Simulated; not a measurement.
## CrGe2As4 monolayer in a perpendicular field

Aim: how the CrGe2As4 monolayer screens a field along its normal, and what the field does to its bands. A positive field points along +c.

Main program and level: unnamed code; plane-wave DFT, PBE-D3(BJ), built-in PAW.

### 1. Set-up

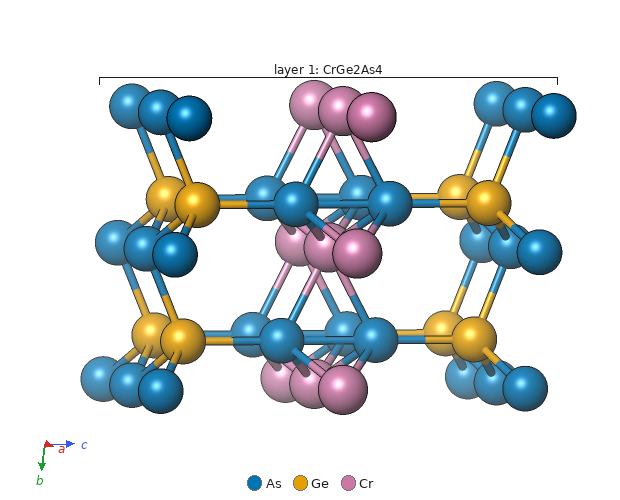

The cell as given, from the side, with the c axis across the page (arsenic blue, germanium orange, chromium pink). 2×2×1 cells are drawn. Bonds to atoms that aren't drawn are left out. Some periodic images of atoms are drawn too.

The cell holds 7 atoms: 4 As, 2 Ge and 1 Cr. Cell: a = 3.730 Å, b = 3.730 Å, c = 48.178 Å, α = 90.0°, β = 90.0°, γ = 120.0°. Vacuum lies along c.

### 2. Relaxing the slab

The starting cell is a guess, so the in-plane lattice and the atoms are relaxed first, with the slab cut off from its images along the normal.

Contents of input.yaml:

```yaml
crystal:
  lattice:
    - [3.73, 0.0, 0.0]
    - [-1.865, 3.2302747561, 0.0]
    - [0.0, 0.0, 48.1783333188]
  atoms:
    - { symbol: As, position: [0.0, 0.0, 0.4109731208] }
    - { symbol: Ge, position: [0.3333333333, 0.6666666667, 0.4288857091] }
    - { symbol: As, position: [0.3333333333, 0.6666666667, 0.4770401354] }
    - { symbol: Cr, position: [0.0, 0.0, 0.5], spin: 1.0 }
    - { symbol: As, position: [0.3333333333, 0.6666666667, 0.5229598646] }
    - { symbol: Ge, position: [0.3333333333, 0.6666666667, 0.5711142909] }
    - { symbol: As, position: [0.0, 0.0, 0.5890268792] }
  periodic: [true, true, false]
magnetization:
  spin_polarized: true
kpoints:
  mp_grid: { grid: [12, 12, 1] }
hamiltonian:
  xc: pbe
  dispersion: d3bj
scf:
  occupations: { method: fermi_dirac, width: 0.05 }
  convergence: { dr2_threshold: 1.0e-09 }
relax:
  f_tol: 0.004
  max_steps: 90
  cell: {}
output:
  write_potential: true
  write_density: true
  volumetric_format: npy
```

The run is started by

```console
$ dft run input.yaml --threads 4 --pin off --max-ram 6144MiB --backend cpu --events-out ev --progress --plain --runs-dir out
```

Numbers of over 12 decimals in the logs are rounded to 6 here.

Output:

```text
Warning: relax.cell: scf.convergence.dr2_threshold = 1e-9 eV is looser than the 2.02807746359e-10 eV advised for a relaxation that steers and ends on the stress (1e-10 eV for each atom of the cell: 7, times the square of relax.cell.stress_2d_tol = 0.05 N/m over 18.6 Å (the atoms' height at the walk's start and 5 Å past either face), 2.691e-2 GPa, over a crystal's default 0.05). What an SCF threshold leaves in a stress goes as its square root, and in the free energy as the threshold itself, and one threshold admits the most on a small cell: [figures from the program's tests cut] Set scf.convergence.dr2_threshold to 2.02807746359e-10 eV or tighter. [rest of the remark cut]
Engine: dft, x86_64-unknown-linux-gnu
Pseudopotentials: kind: paw
Pseudopotential: As, paw, valence charge 15, recommended cutoff 420 eV (normal), As.paw
Pseudopotential: Ge, paw, valence charge 14, recommended cutoff 420 eV (normal), Ge.paw
Pseudopotential: Cr, paw, valence charge 14, recommended cutoff 420 eV (normal), Cr.paw
Functional definition: PBE
  parameter kappa = 0.804
  parameter beta = 0.066725
  exchange = pbe_x(kappa = kappa, mu = beta*pi^2/3)
  correlation = pbe_c(beta = beta)
Crystal: 7 atoms, lattice volume = 580.497 Å³
Basis set: ecut = 420 eV, 11393 PW (Γ), exchange–correlation on 50×50×648 points (8 copies of the dense FFT grid, shifted against one another)
Bands: 62, of which v1, the nominal top of the filled ones, is band 51 counted from 1 (50 counted from 0)
Symmetry: 12 space group operations
Space group: P-6m2 (ITA 187), of the structure as read, at distance tolerance 8.3e-5 Å
Magnetic group: BNS 187.209 (UNI 1439), of the structure as read, at distance tolerance 8.3e-5 Å
k-points: 19 of 144 (time reversal used)
Non-local potential: As, projectors of the file, l = 0: 2, l = 1: 2, l = 2: 3, l = 3: 1
Non-local potential: Ge, projectors of the file, l = 0: 2, l = 1: 2, l = 2: 3, l = 3: 1
Non-local potential: Cr, projectors of the file, l = 0: 3, l = 1: 2, l = 2: 3, l = 3: 1
PAW form: soft (Blöchl's): semilocal exchange-correlation on the pseudo side does not see the compensation charge
PAW one-centre angular grid: As, 590 points (default); XC on 64 Gauss nodes
PAW one-centre angular grid: Ge, 590 points (default); XC on 64 Gauss nodes
PAW one-centre angular grid: Cr, 590 points (default); XC on 64 Gauss nodes
Initial density: superposition of atomic densities (neutral atoms: chi_scale 0, normalization atom)
Starting moments: Σ|m| = 1 μB on 1 of 7 sites
Initial wavefunctions: pseudopotential atomic-orbital guess
Functional: x = pbe(κ = 0.804, μ = 0.219515), c = pbe(β = 0.066725)
SCF iter   1: F=—  HF=-31394.256210 eV  |F-HF|=—  |Δ(HF+E_count)|=         —  Δρ=1.93e-2 (↑1.93e-2 ↓1.79e-2)  dr2=8.53e0  dr2_m=5.63e-2  M=0.826 μB ∫|m|=0.997 μB  β_m=0.30  ethr=3.10e-3  ⟨swp⟩=13.0  Hψ=12029  notcnv=0  defer=14
Mixer restart at iter 1: flushing history
preconditioner: auto → LDOS  [metal: Δε(μ)=0.068 eV  Ē_g=9.083 eV  σ=0.050 eV  W_gap=0.32  n_scr=84 (ndim 8)  ℏωp=9.0 eV  f_vac=0.742  D(μ)=1.53/eV (n_scr^D=10)]
spin=Collinear: LDOS preconditioning applied to the charge; magnetization (m = ρ↑ − ρ↓) channel mixes plain (no charge-response kernel on spin).
SCF iter   2: F=—  HF=-31392.466350 eV  |F-HF|=—  |Δ(HF+E_count)|=    1.79e0  Δρ=9.01e-3 (↑8.09e-3 ↓9.01e-3)  dr2=1.49e0  dr2_m=4.42e-2  M=0.889 μB ∫|m|=1.064 μB  β_m=0.40  ethr=3.10e-3  ⟨swp⟩=3.9  Hψ=5590  notcnv=0  defer=152
SCF iter   3: F=—  HF=-31392.205105 eV  |F-HF|=—  |Δ(HF+E_count)|=   2.61e-1  Δρ=3.92e-3 (↑3.15e-3 ↓3.92e-3)  dr2=1.53e-1  dr2_m=2.11e-2  M=0.928 μB ∫|m|=1.114 μB  β_m=0.58  ethr=1.46e-3  ⟨swp⟩=2.7  Hψ=3173  notcnv=0  defer=150
SCF iter   4: F=—  HF=-31392.226554 eV  |F-HF|=—  |Δ(HF+E_count)|=         —  Δρ=1.54e-3 (↑1.54e-3 ↓1.54e-3)  dr2=3.41e-3  dr2_m=1.16e-2  M=1.007 μB ∫|m|=1.249 μB  β_m=0.58  ethr=1.50e-4  ⟨swp⟩=3.4  Hψ=5502  notcnv=0  defer=141
SCF iter   5: F=—  HF=-31392.228068 eV  |F-HF|=—  |Δ(HF+E_count)|=   1.51e-3  Δρ=1.13e-3 (↑1.13e-3 ↓8.62e-4)  dr2=9.32e-4  dr2_m=5.07e-3  M=1.029 μB ∫|m|=1.285 μB  β_m=0.79  ethr=3.34e-6  ⟨swp⟩=3.5  Hψ=5128  notcnv=0  defer=141
SCF iter   6: F=—  HF=-31392.228759 eV  |F-HF|=—  |Δ(HF+E_count)|=   6.91e-4  Δρ=2.32e-4 (↑1.74e-4 ↓2.32e-4)  dr2=2.49e-3  dr2_m=3.62e-5  M=1.052 μB ∫|m|=1.331 μB  β_m=0.68  ethr=9.14e-7  ⟨swp⟩=3.3  Hψ=5144  notcnv=0  defer=141
SCF iter   7: F=—  HF=-31392.228201 eV  |F-HF|=—  |Δ(HF+E_count)|=   5.58e-4  Δρ=1.01e-4 (↑4.95e-5 ↓1.01e-4)  dr2=8.53e-5  dr2_m=2.09e-5  M=1.059 μB ∫|m|=1.340 μB  β_m=0.71  ethr=9.14e-7  ⟨swp⟩=3.0  Hψ=4866  notcnv=0  defer=141
SCF iter   8: F=—  HF=-31392.228237 eV  |F-HF|=—  |Δ(HF+E_count)|=   3.60e-5  Δρ=4.61e-5 (↑4.27e-5 ↓4.61e-5)  dr2=7.73e-6  dr2_m=9.80e-6  M=1.061 μB ∫|m|=1.344 μB  β_m=0.82  ethr=8.37e-8  ⟨swp⟩=3.2  Hψ=4790  notcnv=0  defer=141
SCF iter   9: F=—  HF=-31392.508063 eV  |F-HF|=—  |Δ(HF+E_count)|=         —  Δρ=1.49e-2 (↑1.49e-2 ↓1.32e-2)  dr2=1.80e-2  dr2_m=1.05e0  M=2.181 μB ∫|m|=2.482 μB  β_m=1.00  ethr=7.57e-9  ⟨swp⟩=3.0  Hψ=4892  notcnv=0  defer=141
Mixer restart at iter 9: flushing history
SCF iter  10: F=—  HF=-31392.270397 eV  |F-HF|=—  |Δ(HF+E_count)|=         —  Δρ=1.55e-3 (↑9.68e-4 ↓1.55e-3)  dr2=2.32e-3  dr2_m=7.92e-3  M=2.231 μB ∫|m|=2.633 μB  β_m=0.82  ethr=4.90e-5  ⟨swp⟩=3.5  Hψ=4885  notcnv=0  defer=142
SCF iter  11: F=—  HF=-31392.273464 eV  |F-HF|=—  |Δ(HF+E_count)|=   3.07e-3  Δρ=1.29e-3 (↑1.29e-3 ↓4.55e-4)  dr2=4.36e-3  dr2_m=3.89e-3  M=2.257 μB ∫|m|=2.691 μB  β_m=0.91  ethr=2.27e-6  ⟨swp⟩=3.2  Hψ=5476  notcnv=0  defer=143
SCF iter  12: F=—  HF=-31392.272793 eV  |F-HF|=—  |Δ(HF+E_count)|=   6.71e-4  Δρ=3.29e-4 (↑3.29e-4 ↓3.09e-4)  dr2=1.85e-3  dr2_m=2.61e-5  M=2.250 μB ∫|m|=2.692 μB  β_m=0.85  ethr=2.27e-6  ⟨swp⟩=3.0  Hψ=5182  notcnv=0  defer=137
SCF iter  13: F=—  HF=-31392.272537 eV  |F-HF|=—  |Δ(HF+E_count)|=   2.55e-4  Δρ=3.75e-5 (↑3.75e-5 ↓1.43e-5)  dr2=1.95e-5  dr2_m=2.53e-6  M=2.256 μB ∫|m|=2.708 μB  β_m=0.80  ethr=1.81e-6  ⟨swp⟩=2.9  Hψ=4790  notcnv=0  defer=140
SCF iter  14: F=—  HF=-31392.272529 eV  |F-HF|=—  |Δ(HF+E_count)|=   8.58e-6  Δρ=1.46e-5 (↑1.10e-5 ↓1.46e-5)  dr2=3.12e-6  dr2_m=2.93e-7  M=2.257 μB ∫|m|=2.708 μB  β_m=0.76  ethr=1.91e-8  ⟨swp⟩=3.8  Hψ=4634  notcnv=0  defer=140
SCF iter  15: F=—  HF=-31392.272528 eV  |F-HF|=—  |Δ(HF+E_count)|=   4.94e-7  Δρ=3.90e-6 (↑3.90e-6 ↓3.24e-6)  dr2=3.49e-8  dr2_m=6.08e-8  M=2.257 μB ∫|m|=2.709 μB  β_m=0.80  ethr=3.06e-9  ⟨swp⟩=3.0  Hψ=4873  notcnv=0  defer=140
[...]
Initial wavefunctions: pseudopotential atomic-orbital guess (no wavefunctions were taken with the density)
iter 1 solved again at ethr=7.18e-7 eV; its pass at ethr=3.10e-3 eV (dr2=7.32e-4 eV) is discarded
SCF iter   1: F=—  HF=-31394.502577 eV  |F-HF|=—  |Δ(HF+E_count)|=         —  Δρ=6.62e-6 (↑6.46e-6 ↓6.62e-6)  dr2=4.04e-7  dr2_m=3.86e-8  M=1.950 μB ∫|m|=2.761 μB  β_m=0.65  ethr=7.18e-7  ⟨swp⟩=5.6  Hψ=19474  notcnv=0
eigensolver tolerance schedule: the retry pair's looser diagonalisation over-reported the residual by 1812.05 of it (diagonalisation noise at 0.72 of the residual, at the tolerance the schedule requests for it); recorded, not acted on — ethr = c·dr2/N_el stays at c = 1.0e-1
preconditioner: auto → LDOS  [metal: Δε(μ)=0.113 eV  Ē_g=8.134 eV  σ=0.050 eV  W_gap=0.49  n_scr=24 (ndim 8)  ℏωp=9.1 eV  f_vac=0.719  D(μ)=1.09/eV (n_scr^D=8)]
spin=Collinear: LDOS preconditioning applied to the charge; magnetization (m = ρ↑ − ρ↓) channel mixes plain (no charge-response kernel on spin).
SCF iter   2: F=—  HF=-31394.502691 eV  |F-HF|=—  |Δ(HF+E_count)|=   1.14e-4  Δρ=3.96e-6 (↑3.75e-6 ↓3.96e-6)  dr2=1.79e-7  dr2_m=2.38e-9  M=1.950 μB ∫|m|=2.761 μB  β_m=0.46  ethr=3.96e-10  ⟨swp⟩=4.2  Hψ=6762  notcnv=0
SCF iter   3: F=—  HF=-31394.502691 eV  |F-HF|=—  |Δ(HF+E_count)|=   2.69e-9  Δρ=1.88e-6 (↑1.68e-6 ↓1.88e-6)  dr2=4.70e-8  dr2_m=9.45e-10  M=1.950 μB ∫|m|=2.761 μB  β_m=0.53  ethr=1.75e-10  ⟨swp⟩=2.4  Hψ=4162  notcnv=0
SCF iter   4: F=—  HF=-31394.502691 eV  |F-HF|=—  |Δ(HF+E_count)|=   3.95e-8  Δρ=8.89e-7 (↑7.34e-7 ↓8.89e-7)  dr2=3.57e-8  dr2_m=3.91e-10  M=1.950 μB ∫|m|=2.761 μB  β_m=0.46  ethr=4.61e-11  ⟨swp⟩=3.0  Hψ=3425  notcnv=0
SCF iter   5: F=—  HF=-31394.502691 eV  |F-HF|=—  |Δ(HF+E_count)|=   7.97e-9  Δρ=3.50e-7 (↑2.60e-7 ↓3.50e-7)  dr2=5.41e-10  dr2_m=2.53e-10  M=1.950 μB ∫|m|=2.761 μB  β_m=0.52  ethr=3.50e-11  ⟨swp⟩=2.7  Hψ=3007  notcnv=0
SCF iter   6: F=-31394.502691 eV  HF=-31394.502691 eV  |F-HF|=3.90e-9  |Δ(HF+E_count)|=   6.04e-9  Δρ=1.83e-7 (↑1.83e-7 ↓8.26e-8)  dr2=3.88e-10  dr2_m=5.37e-11  M=1.950 μB ∫|m|=2.761 μB  ethr=1.00e-12  ⟨swp⟩=10.2  Hψ=17396  notcnv=0
WARN: dispersion: an atom stands within reach of a switch of its C6 between two reference coordination numbers of its element: through that C6 alone, e_disp changes by 0.025 eV or more while the distances to its neighbours run over a stretch of 0.05 Å that contains this geometry (sites counted from 0 in the run's list of atoms or, in a supercell that it derives, in that cell's: here a list of 7) — site 3 (Cr): coordination number 6.055 (about 5.91 to 6.20 with every neighbour 0.05 Å farther or nearer), switch near 6.223 between the references 1.827 (weight 1.00) and 10.619 (weight 0.00), e_disp changing by some 0.04 eV. [rest of the remark cut]
SCF 9 converged in 6 iterations: F = -31394.502691 eV  dr2 = 3.88e-10
relax step   9: F+E_penalty+E_count = -31394.50269058 eV  Δ(F+E_penalty+E_count) = +7.897e-4 eV  max|allowed force component| = 2.973e-3 eV/Å  Δτ_max = 0.0000 Å  P = -0.004 N/m  Ω = 561.998 Å³  fix = [c, alpha, beta]  reactions: c +0.000 N/m  stress off target by 4.46e-3 N/m on what of the cell is left free  SCF on the basis re-selected at this cell (its energy is not comparable with the rows above)  (6 SCF iters)
basis re-selected at this cell: Δ(F+E_penalty+E_count) = +7.897e-4 eV, ΔP = -0.009 N/m vs the last step (what re-selecting the basis moved, of the pressure what is left beyond the Pulay correction that the steps carried, after the strain that the cell walked since its last selection, with what the two solves' SCF thresholds leave and, on support functions, any second-order correction that the steps lacked; it is no m [...]
WARN: The output density's exchange-correlation potential varies sharply where the density is thin. Do not read a vacuum level from v_tot or v_xc, or from such a field of the output density. On a cell that repeats whose density bears no net charge and no dipole along the vacuum's axis use v_es (v_loc + v_h of the components); under efield.dipole_correction with no amplitude use v_es + v_field, which holds any externa [...]
SCF converged after 6 iterations
Magnetization: 1.9502 μB (51.9751 up, 50.0249 down)
Absolute magnetization: 2.7530 μB (∫|ρ↑−ρ↓|, with the PAW one-centre terms)
Spin contamination: 0.1558 ħ² per cell (⟨S²⟩ above its minimum at these occupations)
Per-site moments (μB) at R_I (Å): [(-0.00646745, 1.000462), (0.00913067, 1.000462), (-0.114146, 1.008226), (2.063148, 1.037519), (-0.114146, 1.008226), (0.00913067, 1.000462), (-0.00646745, 1.000462)]
Free energy (F): -31394.502691 eV
Harris-Foulkes:  -31394.502691 eV  (|F-HF|=3.90e-9)
Internal energy: -31394.492524 eV  (E = F + TS)
E sigma→0 (E₀):  -31394.497607 eV
Entropy (-TS):   -0.010167 eV (-1.452 meV/atom)
Fermi energy:    -4.784122 eV
--- Per-component energies (eV) ---
  E_band       = -2969.168912
  E_kinetic    = 977.860772
  E_local      = -663755.383606  (includes V_loc(G=0)·N_el)
  E_nonlocal   = -1763.169089
  E_hartree    = 331067.081941
  E_xc         = -606.961117
  E_vxc        = -623.253052  (∫ρ·V_xc dr)
  E_paw        = -12577.322138  (= ΣΔE_a)
  E_vpaw       = 60.619063  (= ΣTr[D̂ρ^β])
  E_aug_tail   = 0.000941  (compensation charges beyond the density's cutoff)
  E_ewald      = 315265.806309
  E_disp       = -2.406538  (pairwise vdW)
  E_smearing   = -0.010167  (= −TS)
  E_closure    = -0.000000  (closes the sum)
  Σ components = -31394.502691   (vs F -31394.502691, Δ=0.00e0)
--- Forces (eV/Å), atoms counted from 1 ---
  atom   1  As    -0.00000000    -0.00000000    -0.00297254
  atom   2  Ge    -0.00000000    -0.00000000     0.00212015
  atom   3  As     0.00000000    -0.00000000     0.00142938
  atom   4  Cr     0.00000000    -0.00000000     0.00000000
  atom   5  As     0.00000000    -0.00000000    -0.00142938
  atom   6  Ge     0.00000000     0.00000000    -0.00212015
  atom   7  As    -0.00000000    -0.00000000     0.00297254
  max |Σ_I F_I| component: 8.21e-17 eV/Å
--- 2D stress c σ (N/m, compression-positive) ---
       -0.004458       0.000000       0.000000
        0.000000      -0.004458       0.000000
        0.000000       0.000000       0.000000
  P = ½ c Tr σ = -0.0045 N/m
--- Band table (eV; the first three rows and the last of 38) ---
  k-point 0 ↑: bands = [... 47 lower, -5.1576, -5.1576, -5.1421, -5.1421, -3.0769, -2.8155, -2.5189, -2.5189, ... 7 higher]
  k-point 1 ↑: bands = [... 47 lower, -5.6705, -5.5029, -5.3555, -5.3325, -3.0548, -2.7521, -2.6633, -2.4937, ... 7 higher]
  k-point 2 ↑: bands = [... 47 lower, -5.8200, -5.7964, -5.7500, -5.5442, -3.7883, -3.3595, -3.0816, -2.4823, ... 7 higher]
  k-point 18 ↓: bands = [... 47 lower, -7.1645, -6.5424, -5.8996, -4.0271, -3.7393, -3.3184, -3.2279, -3.0233, ... 7 higher]
  the weakly bound empty levels are not read free of the cell's end (no_gap_told)
--- Relaxed structure (8 steps of the walk, 8 accepted, 1 SCFs on fresh bases) ---
  F+E_penalty+E_count = -31394.50269058 eV   max|allowed force component| = 2.973e-3 eV/Å   (the final SCF, on the basis selected at the relaxed cell)
  cell:  # Å, volume = 561.9980 Å³
    - [3.670086, 0.0, 0.0]
    - [-1.835043, 3.178387, 0.0]
    - [0.0, 0.0, 48.1783333188]
  atoms:
    - { symbol: As, position: [1.057355261855499e-17, -5.1357255561990634e-17, 0.396647] }
    - { symbol: Ge, position: [0.333333, 0.666667, 0.421141] }
    - { symbol: As, position: [0.333333, 0.666667, 0.471873] }
    - { symbol: Cr, position: [1.057355261855499e-17, -5.1357255561990634e-17, 0.5] }
    - { symbol: As, position: [0.333333, 0.666667, 0.528127] }
    - { symbol: Ge, position: [0.333333, 0.666667, 0.578859] }
    - { symbol: As, position: [1.057355261855499e-17, -5.1357255561990634e-17, 0.603353] }
```

Run time: 4.7 min. Hardware: 4 threads of Intel Xeon Platinum 8375C at 2.90GHz (Ice Lake), shared host; peak memory 2.1 GiB; 18 min of CPU time.

The steps of the relaxation:

| step | energy less that of the first step (eV) | largest force component (eV/Å) | volume (Å³) |
| --- | --- | --- | --- |
| 1 | 0.0000 | 4.4272 | 580.50 |
| 2 | -1.3064 | 1.5568 | 592.81 |
| 3 | -1.8454 | 0.7768 | 582.66 |
| 4 | -2.1688 | 0.6154 | 566.74 |
| 5 | -2.2266 | 0.1318 | 560.26 |
| 6 | -2.2307 | 0.0102 | 560.30 |
| 7 | -2.2309 | 0.0064 | 561.19 |
| 8 | -2.2310 | 0.0029 | 562.00 |
| 9* | -2.2302 | 0.0030 | 562.00 |

Relaxation steps marked * repeat the geometry before them on a plane-wave basis chosen anew for their cell, so energy and pressure can jump there.

Forces are held to the 12 operations that the run works with; a distortion that breaks them can't arise in this run.

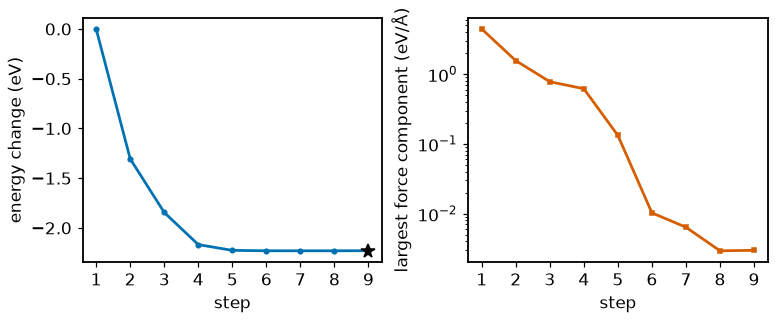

Energy and largest force along the relaxation. Stars mark steps on a basis chosen anew.

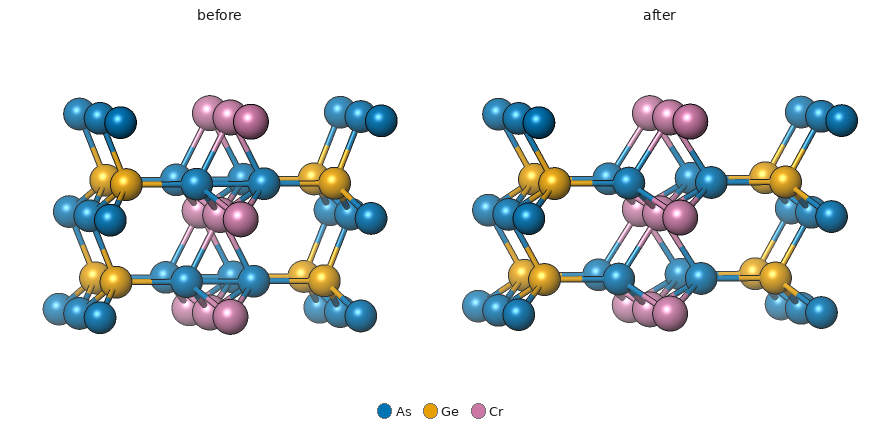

Before and after, at one scale. Bonds to atoms that aren't drawn are left out.

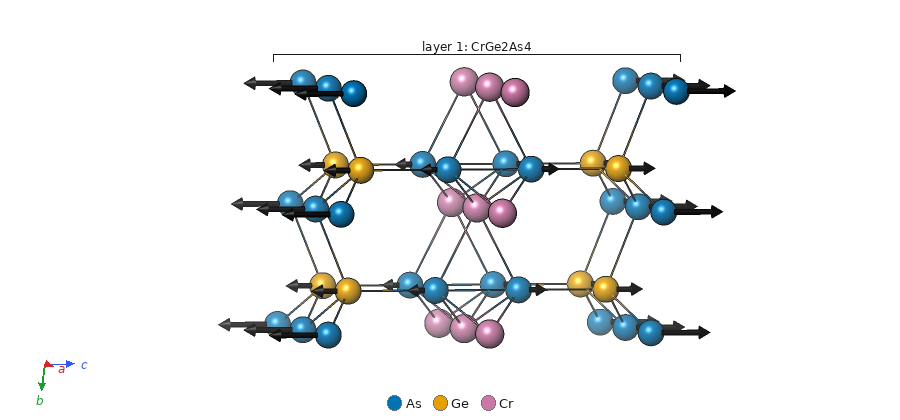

Displacements in the relaxation, exaggerated, measured against the changing cell; the longest in the cell stands for 0.69 Å. Bonds to atoms that aren't drawn are left out. 2×2×1 cells are drawn. Some periodic images of atoms are drawn too.

| cell as run | before | after | change |
| --- | --- | --- | --- |
| a (Å) | 3.730 | 3.670 | -1.6 % |
| b (Å) | 3.730 | 3.670 | -1.6 % |

The atoms that moved most (Å, along periodic axes as changes of fractional coordinates times the final cell, across vacuum about the mean position):

| atom | dx | dy | dz | length |
| --- | --- | --- | --- | --- |
| As7 | 0.000 | 0.000 | 0.690 | 0.690 |
| As1 | 0.000 | 0.000 | -0.690 | 0.690 |
| Ge6 | 0.000 | 0.000 | 0.373 | 0.373 |
| Ge2 | 0.000 | 0.000 | -0.373 | 0.373 |
| As5 | 0.000 | 0.000 | 0.249 | 0.249 |
| As3 | 0.000 | 0.000 | -0.249 | 0.249 |

Numbers from this step:

```yaml
energy_at_zero_smearing: -31394.4976 eV
total_moment: 1.950 μB
site_moments: -0.006467, 0.009131, -0.1141, 2.063, -0.1141, 0.009131, -0.006467 μB
```

Site moment by atom:

| atom | site moment (μB) |
| --- | --- |
| As1 | -0.01 |
| Ge2 | 0.01 |
| As3 | -0.11 |
| Cr4 | 2.06 |
| As5 | -0.11 |
| Ge6 | 0.01 |
| As7 | -0.01 |

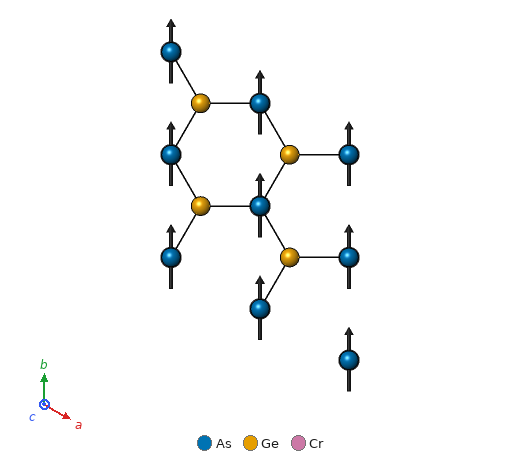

Site moment as arrows, the longest 2.06 μB. Up and down stand for the sign. Arrows give size and sign along the axis of quantisation, drawn up and down the page. Bonds to atoms that aren't drawn are left out. 2×2×1 cells are drawn. Some periodic images of atoms are drawn too.

The lattice constant a goes from 3.730 to 3.670 Å.

[end of part 1 of 3]

[Logs are printed without paths, hosts, clocks, repeated set-up lines and the standing remarks that a program may print on its own settings, such as how far it seeks lower states.]

[Hosts, paths, dates, database ids (printed as entryN), source tags and the programs' standing remarks are cut or masked in the printed files.]

[Maps of the electrostatic potential energy from the program leave out the sawtooth potential of an applied field or a dipole correction, so their vacuum need not be flat; planar profiles and work functions include it.]
